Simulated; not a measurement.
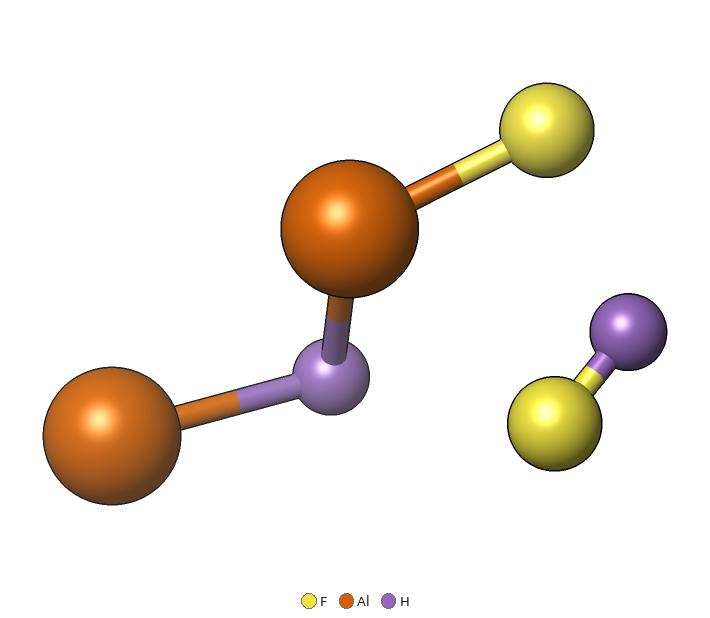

The computed structure is the end point of a PBE0-D4/def2-TZVP optimisation. No frequency run is at hand to confirm it as a minimum. Method: RKS PBE0-D4/def2-TZVPP.

**Give the LUMO energy (Kohn–Sham orbital) at this level.**

−2.50 eV.

**Give the HOMO energy (Kohn–Sham orbital) at this level.**

−6.07 eV.

Timing: the PBE0-D4/def2-TZVPP run behind this (6 atoms in its input) took 2.2 s of wall time on 2 threads of Arm Neoverse V2. The host was shared with other jobs. The program was a development build.
